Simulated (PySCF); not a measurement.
# C2HN2 (SMILES [N]=CC#N): levels of theory compared

We compute a comparison of 6 runs (UHF/pc-0, UHF-D3(0)/dyall-v2z, ROKT2/6-311G**, UN12/cc-pVTZ-DK) of C2HN2. 

The results are computed with PySCF 2.14.0.

5 further runs of the same task are left out: 1 that didn't finish, 4 set aside as unsound or not needed.

## 1. The molecule

The species is C2HN2 (5 atoms), meant as a doublet with charge 0. SMILES: `[N]=CC#N`. Geometry: relaxed at GFN2-xTB.

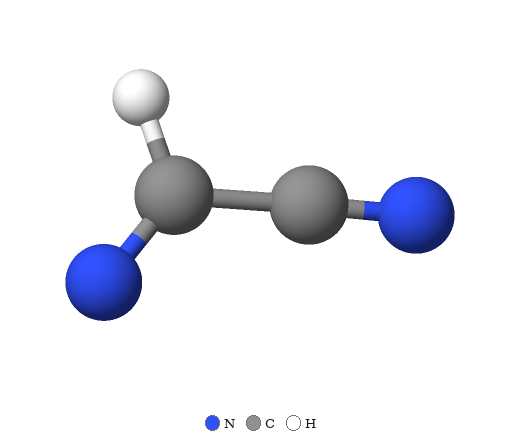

Viewed from a chosen angle; nitrogen blue, carbon grey, hydrogen white.

## 2. A single-point energy at UHF/pc-0 (Cartesian functions) (run 1)

calc.py reads:

```python
# [N]=CC#N
from pyscf import gto, scf

mol = gto.Mole()
mol.atom = '''
N     -1.541110     0.524600     0.089510
C     -0.334400     0.466280    -0.098170
C      0.488560    -0.683910     0.145320
N      1.120970    -1.613370     0.345910
H      0.265970     1.306420    -0.482580
'''
mol.spin = 1
mol.basis = 'pc-0'
mol.max_memory = 1860
mol.verbose = 3
mol.cart = True
mol.build()

mf = scf.UHF(mol)
mf.diis_start_cycle = 8
mf.init_guess = 'atom'
mf.damp = 0.4
mf.kernel()
if not mf.converged:
    mf = mf.newton().run(mf.mo_coeff, mf.mo_occ)

e_final = mf.e_tot
print('E(%s) = %.9f' % ('HF', e_final))
```

Launch:

```console
$ OMP_NUM_THREADS=1 python calc.py
```

Output:

```text
converged SCF energy = -184.56476702978  <S^2> = 1.1161278  2S+1 = 2.3376294
E(HF) = -184.564767030
```

Run time: 1.1 s. Hardware: 1 thread of Arm Neoverse N1, shared host; peak memory 0.1 GiB.

## 3. The energy at UHF-D3(0)/dyall-v2z (sfX2C) (run 2)

input.py reads:

```python
from pyscf import gto

molecule = gto.Mole()
molecule.atom = '''
N   -1.541110   0.524600   0.089510
C   -0.334400   0.466280  -0.098170
C    0.488560  -0.683910   0.145320
N    1.120970  -1.613370   0.345910
H    0.265970   1.306420  -0.482580
'''
molecule.spin = 1
molecule.verbose = 3
molecule.max_memory = 1860
molecule.basis = 'dyall-v2z'
molecule.build()

myscf = molecule.UHF()
myscf = myscf.sfx2c1e()
myscf.disp = 'd3zero'
myscf.max_cycle = 100
myscf.kernel()

etot = myscf.e_tot
print(f'total energy: {etot:.8f} hartree')
```

Launch:

```console
$ OMP_NUM_THREADS=1 python input.py
```

Output:

```text
converged SCF energy = -185.296157501474  <S^2> = 1.1024739  2S+1 = 2.3259182
total energy: -185.29615750 hartree
```

Wall time 17 s (1 thread of Arm Neoverse N1, shared host); peak memory 0.51 GiB.

Runs 3 to 4 aren't shown in full; the table further down has their settings and results.

## 4. The energy at UN12/cc-pVTZ-DK (sfX2C) (run 5)

input.py reads:

```python
from pyscf import gto, dft

mol = gto.M(
    atom='''
N     -1.541110     0.524600     0.089510
C     -0.334400     0.466280    -0.098170
C      0.488560    -0.683910     0.145320
N      1.120970    -1.613370     0.345910
H      0.265970     1.306420    -0.482580
''',
    spin=1,
    verbose=4,
    max_memory=1860,
    basis='cc-pvtz-dk',
)

mf = dft.UKS(mol, xc='n12')
mf = mf.x2c()
mf.max_cycle = 100
mf.kernel()
if not mf.converged:
    mf = mf.newton().run(mf.mo_coeff, mf.mo_occ)

energy = mf.e_tot
print('E(%s) = %.9f' % ('N12', energy))
mf.analyze()
```

Launch:

```console
$ OMP_NUM_THREADS=1 python input.py
```

Output:

```text
PySCF version 2.14.0

[... 119 lines left out ...]
Total Energy =                        -186.347001445664205
[... 2 lines left out ...]
Two-electron Energy =                  146.819869285458822
[... 5 lines left out ...]
MO #1   energy= -14.1052047067051  | -14.0827816369275  occ= 1 | 1
[... 3 lines left out ...]
MO #134 energy= 15.2472136797699   | 15.2461153740584   occ= 0 | 0
[... 158 lines left out ...]
Dipole moment(X, Y, Z, Debye):  0.41497,  2.31271, -0.84275
```

Wall time 28 s (1 thread of Arm Neoverse N1, shared host); peak memory 0.77 GiB.

## 5. The energy at UN12/cc-pVTZ-DK (sfX2C, density fitting with cc-pvdz-jkfit) (run 6)

job.py reads:

```python
# [N]=CC#N
from pyscf import gto, dft

mol = gto.M(
    atom='''
N     -1.541110     0.524600     0.089510
C     -0.334400     0.466280    -0.098170
C      0.488560    -0.683910     0.145320
N      1.120970    -1.613370     0.345910
H      0.265970     1.306420    -0.482580
''',
    charge=0,
    spin=1,
    basis='cc-pvtz-dk',
    verbose=4,
    max_memory=1860,
)

ks = dft.UKS(mol)
ks.xc = 'n12'
ks = ks.x2c()
ks = ks.density_fit(auxbasis='cc-pvdz-jkfit')
ks.max_cycle = 100
ks.kernel()
if not ks.converged:
    ks = ks.newton().run(ks.mo_coeff, ks.mo_occ)

e_tot = ks.e_tot
print(f'total energy: {e_tot:.8f} hartree')
ks.analyze()
```

Launch:

```console
$ OMP_NUM_THREADS=1 python job.py
```

Output:

```text
PySCF version 2.14.0

[... 116 lines left out ...]
Total Energy =                        -186.347034667158823
[... 2 lines left out ...]
Two-electron Energy =                  146.819917548295081
[... 5 lines left out ...]
MO #1   energy= -14.1051950347132  | -14.0827713795863  occ= 1 | 1
[... 3 lines left out ...]
MO #134 energy= 15.2472260587972   | 15.2461279644137   occ= 0 | 0
[... 158 lines left out ...]
Dipole moment(X, Y, Z, Debye):  0.41506,  2.31275, -0.84278
```

It took 28 s on 1 thread of Arm Neoverse N1, shared host; peak memory 0.46 GiB.

## 6. Overview of the runs

```
run                                                                                               level  Cartesian functions  iteration cap  energy (Eh)  dipole moment (D)  HOMO energy (eV)  LUMO energy (eV)  wall time
  1                                                                      UHF/pc-0 (Cartesian functions)                  yes             50  -184.564767               2.64            -13.40              1.85      1.1 s
  2                                                                         UHF-D3(0)/dyall-v2z (sfX2C)                   no            100  -185.296158               2.74            -13.06              1.80       17 s
  3                                                               ROKT2/6-311G** (IEF-PCM acetonitrile)                   no            100  -189.440115               3.09                 –                 –       20 s
  4  ROKT2/6-311G** (density fitting with aug-cc-pvtz-jkfit, Cartesian functions, IEF-PCM acetonitrile)                  yes            100  -189.441010               3.10                 –                 –       22 s
  5                                                                             UN12/cc-pVTZ-DK (sfX2C)                   no            100  -186.347001               2.50             -7.41             -4.63       28 s
  6                                         UN12/cc-pVTZ-DK (sfX2C, density fitting with cc-pvdz-jkfit)                   no            100  -186.347035               2.50             -7.41             -4.63       28 s
```

## 7. Outcome

| quantity | value |
| --- | --- |
| run 6: total energy | -186.34703 Eh |
| run 6: dipole moment | 2.50 D |
| run 6: HOMO energy (highest over α and β) | -7.41 eV |
| run 6: LUMO energy (lowest over α and β) | -4.63 eV |
| run 6: ⟨S²⟩ | 0.770 |

The dipole moment (its size) runs from 2.50 D (UN12/cc-pVTZ-DK) to 3.10 D (ROKT2/6-311G**). The two ends differ in method and basis and solvent and Hamiltonian. Totals of different functionals can't be ranked against each other. Spin contamination of the reference: run 1 ⟨S²⟩ = 1.12, run 2 ⟨S²⟩ = 1.10. All runs together took 2 min, the longest 28 s.
